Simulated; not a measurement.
## Wannier-function calculation, with input and output: BeSnP2

The run: Wannier-function calculation of BeSnP2 (4 atoms in the cell). Method and program: maximally localised Wannier functions of PBE bands, plane waves, PAW, no spin polarisation.

The structure was built on a prototype by a generator; it need not be a known phase. The geometry comes from this level: r2SCAN. It belongs to a series of runs on one base structure; here: anion p.

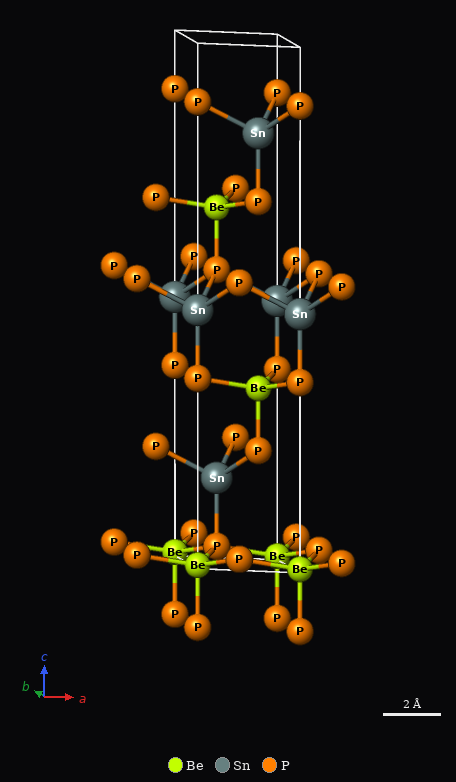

Fig. 1: The structure (ball-and-stick view of the cell 3 times as large as that of the calculation, set on its symmetry axes, seen slightly off an axis; bonded neighbours outside the cell are drawn too). An atom can appear more than once, as a periodic image. Near neighbours in the periodic cell (some may lie outside the picture): Be has 4 P at 2.24 to 2.25 Å; Sn has 4 P at 2.46 to 2.51 Å; P has 3 Be at 2.25 Å and 1 Sn at 2.46 Å; P has 1 Be at 2.24 Å and 3 Sn at 2.51 Å.

### The input
```yaml
crystal:
  lattice:
    - [1.9188530368, 1.1078503173, 6.3008352941]
    - [-1.9188530368, 1.1078503173, 6.3008352941]
    - [0.0, -2.2157006346, 6.3008352941]
  atoms:
    - { symbol: Be, position: [1.0068951668, 0.0068951668, 0.0068951668] }
    - { symbol: Sn, position: [0.492381148, 0.492381148, 0.492381148] }
    - { symbol: P, position: [0.3622689222, 0.3622689222, 0.3622689222] }
    - { symbol: P, position: [0.888454763, 0.888454763, 0.888454763] }
kpoints:
  mp_grid: { grid: [6, 6, 6] }
  band_path:
    path:
      - [[0.0, 0.0, 0.0], [-0.5, -0.5, -0.5], [-0.5, -0.187276508528, -0.812723491472]]
      - [[-0.187276508528, 0.187276508528, -0.5], [8.623289513923e-17, 1.555390221782e-17, -0.5], [0.0, 0.0, 0.0], [9.216272965419e-17, 0.343638254264, -0.343638254264]]
      - [[-0.343638254264, 1.01786797357e-16, -0.656361745736], [-0.5, -3.957118848578e-17, -0.5], [0.0, 0.0, 0.0]]
    npoints: 10
hamiltonian:
  xc: pbe
scf:
  occupations: { method: fixed }
  n_extra_bands: 6
output:
  forces: false
  stress: false
  eigenvalues: true
  wannier:
    kmesh: [6, 6, 6]
    projections: [{ species: P, l: p, shell: 3 }]
    minimise: true
    write_hr: true
    conv_tol: 1.0e-08
    max_iter: 3000
```

### File wannier.win
```
! dft wannier90 interface
! projections by site (counted from 0) and shell: 2 3P, 3 3P
! states of the run's bands (counted from 1): 8-13
! their least projectability: 0.3273
num_bands = 6
num_wann  = 6
num_iter  = 2000
conv_tol = 1e-8
conv_window = 5
guiding_centres = true
ws_search_size = 3 2 2
write_hr = true

begin unit_cell_cart
Ang
        1.918853036772451       1.1078503173159056             6.3008352941
       -1.918853036772451       1.1078503173159056             6.3008352941
                      0.0       -2.215700634631811             6.3008352941
end unit_cell_cart

begin atoms_frac
Be              1.0068951668             0.0068951668             0.0068951668
Sn               0.492381148              0.492381148              0.492381148
P               0.3622689222             0.3622689222             0.3622689222
P                0.888454763              0.888454763              0.888454763
end atoms_frac

mp_grid = 6 6 6
```

Hardware: 4 threads of Arm Neoverse V1, 24 GiB of memory available, shared host.

Launched with:
```bash
dft run input.yaml --threads 4 --pin off --max-ram 3686MiB --backend cpu --events-out ev --progress --plain --runs-dir out
```

### What the program printed
```
basis.fft_grid_basis auto: the FFT boxes are laid along the combinations [[1, 0, -1], [0, 1, -1], [0, 0, 1]] of the cell's own vectors, 3.838, 3.838 and 6.679 Å long. The dense box has 27×27×45 points. Along the cell's own vectors, as sized, it would have 45×45×45, 2.78 times as many. Of the 6 symmetry operations that the crystal satisfies within crystal.symmetry.tolerance (time reversal apart; of a slab, those that keep its plane) the dense box along the cell's own vectors carries 6, and the one as laid loses 4 of those. basis.fft_grid_basis: typed keeps the cell's own vectors: state it where this run's energies or levels are differenced outside the engine with another run's, or held beside a run that keeps those vectors.
scf.n_extra_bands = 6 over 13 filled bands (N_el = 26.0): the run solves 19 bands
Engine: dft, aarch64-unknown-linux-gnu
Pseudopotentials: kind: paw
Pseudopotential: Be, paw, valence charge 2, recommended cutoff 420 eV (normal), Be.paw
Pseudopotential: Sn, paw, valence charge 14, recommended cutoff 420 eV (normal), Sn.paw
Pseudopotential: P, paw, valence charge 5, recommended cutoff 420 eV (normal), P.paw
Functional definition: PBE
  parameter kappa = 0.804
  parameter beta = 0.06672455060314922
  exchange = pbe_x(kappa = kappa, mu = beta*pi^2/3)
  correlation = pbe_c(beta = beta)
Crystal: 4 atoms, lattice volume = 80.366 Å³
Basis set: ecut = 420 eV, 1545 PW (Γ), FFT grids on a1−a3, a2−a3, a3
Bands: 19, of which v1, the nominal top of the filled ones, is band 13 counted from 1 (12 counted from 0)
Symmetry: 6 space group operations
Space group: R3m (ITA 160), of the structure as read, at distance tolerance 4.3e-5 Å
k-points: 32 of 216 (time reversal used)
Non-local potential: Be, projectors of the file, l = 0: 2, l = 1: 2, l = 2: 1
Non-local potential: Sn, projectors of the file, l = 0: 2, l = 1: 2, l = 2: 2, l = 3: 2
Non-local potential: P, projectors of the file, l = 0: 2, l = 1: 2, l = 2: 2
PAW form: soft (Blöchl's): semilocal exchange-correlation on the pseudo side does not see the compensation charge
PAW one-centre angular grid: Be, 110 points (default); XC on 64 Gauss nodes
PAW one-centre angular grid: Sn, 590 points (default); XC on 64 Gauss nodes
PAW one-centre angular grid: P, 110 points (default); XC on 64 Gauss nodes
Initial density: superposition of atomic densities (neutral atoms: chi_scale 0, normalization atom), corrected by the library's trained network
Initial wavefunctions: pseudopotential atomic-orbital guess
Functional: x = pbe(κ = 0.804, μ = 0.2195149727645171), c = pbe(β = 0.06672455060314922)
SCF iter   1: F=—  HF=-7628.904450 eV  |F-HF|=—  |Δ(HF+E_count)|=         —  Δρ=1.55e-3  dr2=5.47e-3  ethr=1.77e-3  ⟨swp⟩=5.2  Hψ=2954  notcnv=0  defer=117
preconditioner: auto → none  [insulator: Δε(μ)=0.550 eV  Ē_g=9.236 eV  n_scr=16 (ndim 8)  ℏωp=16.6 eV  f_vac=0.000  ε∞_Penn≈4.2]
SCF iter   2: F=—  HF=-7628.903422 eV  |F-HF|=—  |Δ(HF+E_count)|=   1.03e-3  Δρ=1.32e-3  dr2=4.43e-3  ethr=2.10e-5  ⟨swp⟩=3.0  Hψ=1429  notcnv=0  defer=128
SCF iter   3: F=—  HF=-7628.902524 eV  |F-HF|=—  |Δ(HF+E_count)|=   8.98e-4  Δρ=6.08e-4  dr2=2.69e-4  ethr=1.71e-5  ⟨swp⟩=2.6  Hψ=794  notcnv=0  defer=128
SCF iter   4: F=—  HF=-7628.902660 eV  |F-HF|=—  |Δ(HF+E_count)|=   1.36e-4  Δρ=2.17e-4  dr2=4.14e-5  ethr=1.04e-6  ⟨swp⟩=2.8  Hψ=1153  notcnv=0  defer=126
SCF iter   5: F=—  HF=-7628.902695 eV  |F-HF|=—  |Δ(HF+E_count)|=   3.45e-5  Δρ=7.30e-5  dr2=5.71e-6  ethr=1.59e-7  ⟨swp⟩=2.0  Hψ=804  notcnv=0  defer=122
SCF iter   6: F=—  HF=-7628.902696 eV  |F-HF|=—  |Δ(HF+E_count)|=   1.63e-6  Δρ=3.01e-5  dr2=1.58e-6  ethr=2.20e-8  ⟨swp⟩=3.1  Hψ=1111  notcnv=0  defer=122
SCF iter   7: F=-7628.902697 eV  HF=-7628.902696 eV  |F-HF|=7.30e-8  |Δ(HF+E_count)|=   3.11e-7  Δρ=1.13e-5  dr2=8.38e-8  ethr=3.85e-10  ⟨swp⟩=10.2  Hψ=3847  notcnv=0
SCF 1 converged in 7 iterations: F = -7628.902697 eV  dr2 = 8.38e-8
  greatest PAW one-centre occupation: 0.991 electrons in one spin orbital (limit 2), on the Sn atom at site 1 (counted from 0), in its partial waves of l = 2
NSCF: frozen V_eff on 73 k-points
NSCF: frozen V_eff on 34 k-points
the Wannier pass solved 34 of the 216 points of its mesh, and has the states at the others by symmetry: states obtained by the crystal's operations at points that were solved too leave a residual of 1.75e-13 eV (read by the count's bands and the next), within 5.56e-6 eV
SCF converged after 7 iterations
Free energy (F): -7628.902697 eV
Harris-Foulkes:  -7628.902696 eV  (|F-HF|=7.30e-8)
Internal energy: -7628.902697 eV  (E = F + TS)
E sigma→0 (E₀):  -7628.902697 eV
Fermi energy:    7.278865 eV
--- Per-component energies (eV) ---
  E_band       = -112.589674
  E_kinetic    = 346.075153
  E_local      = -1456.306751  (includes V_loc(G=0)·N_el)
  E_nonlocal   = 41.170743
  E_hartree    = 784.889443
  E_xc         = -523.501705
  E_vxc        = -236.290864  (∫ρ·V_xc dr)
  E_paw        = -5337.914366  (= ΣΔE_a)
  E_vpaw       = -377.012931  (= ΣTr[D̂ρ^β])
  E_aug_tail   = 0.000005  (compensation charges beyond the density's cutoff)
  E_ewald      = -1483.315218
  E_smearing   = -0.000000  (= −TS)
  E_closure    = -0.000000  (closes the sum)
  Σ components = -7628.902697   (vs F -7628.902697, Δ=0.00e0)
--- Band table (eV; the first three rows and the last of 32) ---
  k-point 0: bands = ["-14.5479", "-14.5479", "-14.5143", "-14.4519", "-14.4519", "-5.6832", "-2.8688", "0.1637", "5.7965", "5.7965", "6.8778", "7.2789", "7.2789", "8.1144", "10.1795", "10.3856", "10.3856", "11.0450", "11.9465"]
  k-point 1: bands = ["-14.5549", "-14.5364", "-14.5054", "-14.4579", "-14.4522", "-5.3603", "-2.7226", "0.4021", "4.0695", "5.4152", "5.6932", "6.4444", "6.6619", "9.1969", "9.9098", "11.0407", "11.2457", "11.5886", "12.6320"]
  k-point 2: bands = ["-14.5694", "-14.5149", "-14.4893", "-14.4678", "-14.4513", "-4.4563", "-2.4948", "0.5532", "2.5664", "3.8493", "4.8136", "5.0785", "5.8697", "9.1355", "10.3882", "10.8084", "12.0969", "12.3583", "13.6559"]
  k-point 31: bands = ["-14.5479", "-14.5479", "-14.5141", "-14.4519", "-14.4519", "-5.4636", "-3.6631", "2.4692", "3.4943", "6.0264", "6.0264", "6.7732", "6.7732", "9.0366", "10.6983", "11.0865", "11.0865", "11.5735", "12.2303"]
Wannier search: line search 1 of at most 3000: gauge-dependent spread (as the search counts it) 1.1689739 Å², largest recent change 5.7e-1 Å² and fall left 1.0e-3 Å² against conv_tol 1.0e-8 Å², 0 stops escaped
WARN: [file] 24 periodic images of 24 elements of H(R) lie 4.88e-4 to 1.95e-3 Å beyond their element's nearest image, near the 9.77e-4 Å window within which an element is shared among its images; whether they share it moves the interpolated H(k) by 2.2e-3 eV (Frobenius norm, root mean square over the Brillouin zone); at the model's own mesh points H(k) does not change
```

### File wannier.spreads.toml
```
omega_i_ang2 = 18.8053002751127
omega_d_ang2 = 0.05166016933637494
omega_od_ang2 = 1.0570774748846459
omega_total_ang2 = 19.91403791933372
least_projectability = 0.3273080434049872
b_vectors_match_mmn = true
n_iter = 36
converged = true
rejected_fitted_steps = 1

[[wannier]]
r = [-0.14447461255477145, 0.19925130253457407, 6.856071194155882]
spread = 2.7916682010723335

[[wannier]]
r = [0.1002930389047654, -0.22476545041526214, 6.856072424286004]
spread = 2.791668596248009

[[wannier]]
r = [0.38555343653057117, 0.22259971876333282, 16.5542538662002]
spread = 3.515957370659578

[[wannier]]
r = [-0.38525937963806406, 0.2226798936114403, 16.553800035385247]
spread = 3.5172032376831908

[[wannier]]
r = [0.0002164886797017376, -0.4449848778086472, 16.553797933337513]
spread = 3.5172032493405254

[[wannier]]
r = [0.037416028268729855, 0.02160689209691559, 7.448830603677688]
spread = 3.780337264327912

[[curvature_check]]
after_line_search = 11
omega_tilde_before_ang2 = 1.152865495511359
krylov_steps = 31
lowest_ritz_value_ang2 = -0.19872227507921103
residual_ang2 = 2.0357247204638846e-18
settled = true
first_negative_step = 4
curvature_along_ang2 = -0.18954691780396452
angle_rad = 0.3695425871839483
omega_tilde_after_ang2 = 1.1382469279212175
outcome = "escaped"

[[curvature_check]]
after_line_search = 36
omega_tilde_before_ang2 = 1.1087376442210208
krylov_steps = 20
lowest_ritz_value_ang2 = 0.020830656934507134
residual_ang2 = 1.323935843982527e-10
settled = true
outcome = "no-negative-curvature"
```

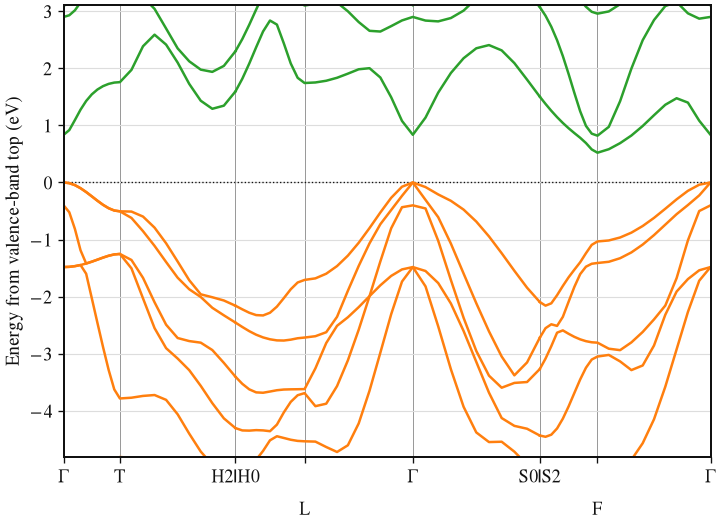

Fig. 2: Band structure along Γ–T–H2|H0–L–Γ–S0|S2–F–Γ, with energies from the valence-band top. There is a gap of 0.52 eV on this path, indirect, from Γ to F.

### Key numbers

```json
{"quantity": "outcome", "value": "converged"}
{"quantity": "space group (tolerance 0.01 Å)", "value": "R3m (160)"}
{"quantity": "electrons treated", "value": "26"}
{"quantity": "free energy", "value": "−7628.9027 eV"}
{"quantity": "total spread of the Wannier functions", "value": "19.914 Å²"}
{"quantity": "Fermi energy", "value": "7.279 eV"}
{"quantity": "gap on the k-point mesh", "value": "0.52 eV"}
{"quantity": "wall time", "value": "5.1 s (CPU time 18 s)"}
{"quantity": "peak memory", "value": "0.4 GiB"}
```
